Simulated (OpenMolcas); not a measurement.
**Run report: InClF$_{2}$, single-point calculation (part 1 of 2)**

InClF$_{2}$, SMILES [F][In]([F])[Cl], computed with CASPT2/ANO-RCC-VDZ, DKH2 (OpenMolcas 26.06).

The geometry comes from this level: PBE0-D4/def2-TZVP.

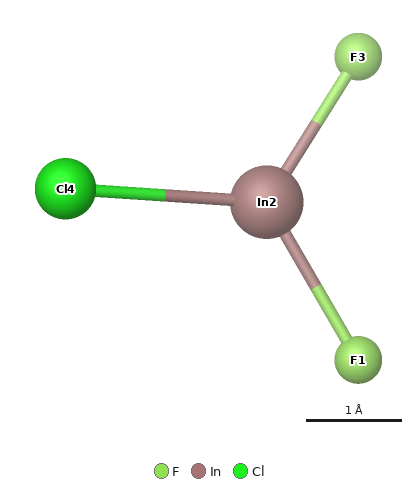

The input geometry (ball-and-stick view, seen at a tilt; atoms are numbered from 1 in the order of the input). Sticks mark near contacts.

**Input**
```
>>> EXPORT MOLCAS_PRINT=2
&gateway
coord
4
angstrom
F        0.588200       0.614600       1.749600
In       0.046700      -0.040500       0.025100
F        0.831500      -1.720700      -0.482100
Cl      -1.410900       1.086300      -1.312800
basis=ANO-RCC-VDZ
group=NoSym
&seward
&rasscf
fileorb=$CurrDir/step2.RasOrb
spin=1
nactel=6 0 0
inactive=39
ras2=4
orblisting=Nothing
orbappear=Compact
prwf=0.1
&caspt2
imaginary=0.3
```

Hardware: 1 thread of AMD EPYC (Zen 3), 176 GiB of memory available, shared host.

Run as:
```bash
export MOLCAS_MEM=1860
pymolcas step12.inp > step12.log
```

**What the program printed**
```
--- Start Module: gateway ---

                                              &GATEWAY

                       available to each process: 1.9 GB of memory, 1 thread

++    Symmetry information:
      ---------------------

                    Character Table for C1

                             E
                    a        1  x, y, xy, Rz, z, xz, Ry, yz, Rx, I
--

++    Basis set information:
      ----------------------

      Basis set label: F.ANO-RCC...3S2P.

      Electronic valence basis set:
      ------------------
      Associated Effective Charge   9.000000 au
      Associated Actual Charge      9.000000 au
      Nuclear Model: Point charge

      Shell  nPrim  nBasis  Cartesian Spherical Contaminant
         s      14       3        X
         p       9       2        X

      Basis set label: IN.ANO-RCC...6S5P2D.

      Electronic valence basis set:
      ------------------
      Associated Effective Charge  49.000000 au
      Associated Actual Charge     49.000000 au
      Nuclear Model: Point charge

      Shell  nPrim  nBasis  Cartesian Spherical Contaminant
         s      22       6        X
         p      19       5        X
         d      13       2                 X

      Basis set label: F.ANO-RCC...3S2P.

      Electronic valence basis set:
      ------------------
      Associated Effective Charge   9.000000 au
      Associated Actual Charge      9.000000 au
      Nuclear Model: Point charge

      Shell  nPrim  nBasis  Cartesian Spherical Contaminant
         s      14       3        X
         p       9       2        X

      Basis set label: CL.ANO-RCC...4S3P.

      Electronic valence basis set:
      ------------------
      Associated Effective Charge  17.000000 au
      Associated Actual Charge     17.000000 au
      Nuclear Model: Point charge

      Shell  nPrim  nBasis  Cartesian Spherical Contaminant
         s      17       4        X
         p      12       3        X
--

++    Molecular structure info:
      -------------------------

                    ************************************************
                    **** Cartesian Coordinates / bohr, angstrom ****
                    ************************************************

     Center  Label                x              y              z                     x              y              z
        1      F1               1.111537       1.161426       3.306265              0.588200       0.614600       1.749600
        2      IN2              0.088250      -0.076534       0.047432              0.046700      -0.040500       0.025100
        3      F3               1.571307      -3.251652      -0.911037              0.831500      -1.720700      -0.482100
        4      CL4             -2.666215       2.052809      -2.480832             -1.410900       1.086300      -1.312800

                    ***************************************
                    *    InterNuclear Distances / bohr    *
                    ***************************************

               1 F1            2 IN2           3 F3            4 CL4
    1 F1       0.000000
    2 IN2      3.633132        0.000000
    3 F3       6.121460        3.633111        0.000000
    4 CL4      6.968247        4.302709        6.968368        0.000000

                    *******************************************
                    *    InterNuclear Distances / angstrom    *
                    *******************************************

               1 F1            2 IN2           3 F3            4 CL4
    1 F1       0.000000
    2 IN2      1.922571        0.000000
    3 F3       3.239337        1.922559        0.000000
    4 CL4      3.687438        2.276895        3.687502        0.000000
--

            Nuclear Potential Energy            493.51066054 au

--- Stop Module: gateway /rc=_RC_ALL_IS_WELL_ ---

--- Start Module: seward ---

                                              &SEWARD

                       available to each process: 1.9 GB of memory, 1 thread

               SEWARD will generate:
                  Multipole Moment integrals up to order  2
                  Kinetic Energy integrals
                  Nuclear Attraction integrals (point charge)
                  One-Electron Hamiltonian integrals
                  Velocity integrals
                  Relativistic Douglas-Kroll-Hess integrals:
                    - Parametrization         : EXP
                    - DKH order of Hamiltonian: 2
                    - DKH order of Properties : 0
                         - multipole moment operators
                         - electric potential operators
                         - contact operators
                  Orbital angular momentum around ( -0.1710   0.1239  -0.1905 )
                  Velocity quadrupole around ( -0.1710   0.1239  -0.1905 )
                  Atomic mean-field integrals
                  Two-Electron Repulsion integrals

                   Integrals are discarded if absolute value <: 1.00E-14
                   Integral cutoff threshold is set to       <: 1.00E-16

            Nuclear Potential Energy            493.51066054 au

      Basis set specifications :
      Symmetry species         a
      Basis functions           62

--- Stop Module: seward /rc=_RC_ALL_IS_WELL_ ---
--- Module seward spent 6 seconds ---

--- Start Module: rasscf ---

                                              &RASSCF

                       available to each process: 1.9 GB of memory, 1 thread

      Header of the ONEINT file:
      --------------------------

      OrdInt status: non-squared

      Cartesian coordinates in angstrom:
      -----------------------------------------------------
      No.  Label        X            Y            Z
      -----------------------------------------------------
       1   F1         0.58820000   0.61460000   1.74960000
       2   IN2        0.04670000  -0.04050000   0.02510000
       3   F3         0.83150000  -1.72070000  -0.48210000
       4   CL4       -1.41090000   1.08630000  -1.31280000
      -----------------------------------------------------
      Nuclear repulsion energy =  493.51066054

++    Wave function specifications:
      -----------------------------

      Number of closed shell electrons          78
      Number of electrons in active shells       6
      Max number of holes in RAS1 space          0
      Max nr of electrons in RAS3 space          0
      Number of inactive orbitals               39
      Number of active orbitals                  4
      Number of secondary orbitals              19
      Spin quantum number                      0.0
      State symmetry                             1
--

++    Orbital specifications:
      -----------------------

      Symmetry species                           1
                                                 a
      Frozen orbitals                            0
      Inactive orbitals                         39
      Active orbitals                            4
      RAS1 orbitals                              0
      RAS2 orbitals                              4
      RAS3 orbitals                              0
      Secondary orbitals                        19
      Deleted orbitals                           0
      Number of basis functions                 62
--

++    CI expansion specifications:
      ----------------------------

      Number of CSFs                            10
      Number of spin combinations               10
      Number of determinants                    16
      Number of root(s) required                 1
      Root chosen for geometry opt.              1
      CI root used                               1

      highest root included in the CI            1
      max. size of the explicit Hamiltonian     10
--

++    Optimization specifications:
      ----------------------------

      RASSCF algorithm: Conventional
      Maximum number of macro iterations       200
      Maximum number of SX iterations          100
      Threshold for RASSCF energy            1.000E-08
      Threshold for max MO rotation          1.000E-01
      Threshold for max BLB element          1.000E-04
      Level shift parameter                  5.000E-01
      Make Quasi-Newton update
--

      The MO-coefficients are taken from the file:
      step2.RasOrb
      Title: RASSCF average (pseudo-natural) orbitals

      Total molecular charge    0.00

      ************************************************************************************************************************
      *                                            Wave function control section                                             *
      ************************************************************************************************************************

                                         RASSCF iterations: Energy and convergence statistics
                                         ----------------------------------------------------

          iter iter root      energy       change     param      element    value   shift minimum  type update hh:mm:ss
 Nr of preliminary CI iterations:   1
      Total energies have been shifted. Add                -6000.00 au
        1   1    5    1  -537.19172068    0.00E+00  -9.63E-05   34  54 1  5.79E-06   0.00   0.00    SX    NO    0:00:00
        2   1    5    1  -537.19172068   -2.02E-10  -6.77E-05   26  62 1 -2.30E-06   0.00   0.00    SX    NO    0:00:00
        3   1    4    1  -537.19172068   -2.46E-11   5.21E-05   36  58 1 -2.22E-06   0.00   0.00    SX    NO    0:00:00
        4   1    4    1  -537.19172068   -1.91E-11  -3.98E-05   26  62 1 -1.60E-06   0.00   0.00    SX    NO    0:00:00
      Convergence after  4 iterations
        5   1    4    1  -537.19172068   -1.82E-12  -3.98E-05   26  62 1  1.32E-06   0.00   0.00    SX    NO    0:00:00

      ************************************************************************************************************************
                                                      Wave function printout:
                       occupation of active orbitals, and spin coupling of open shells (u,d: Spin up or down)
      ************************************************************************************************************************

      Note: transformation to natural orbitals
      has been made, which may change the order of the CSFs.

      printout of CI-coefficients larger than  0.10 for root  1
      energy=   -6537.191721
      conf/sym  1111     Coeff  Weight
             1  2220   0.99292 0.98588
            10  0222  -0.11786 0.01389

      Natural orbitals and occupation numbers for root  1
      sym 1:   1.972216   1.999748   1.999803   0.028233
```

Time and hardware: the OpenMolcas run behind this (4 atoms in its input) needed 9.6 s of wall time on one thread of AMD EPYC 7R43 (Zen 3). The machine was shared, so the time is rough.
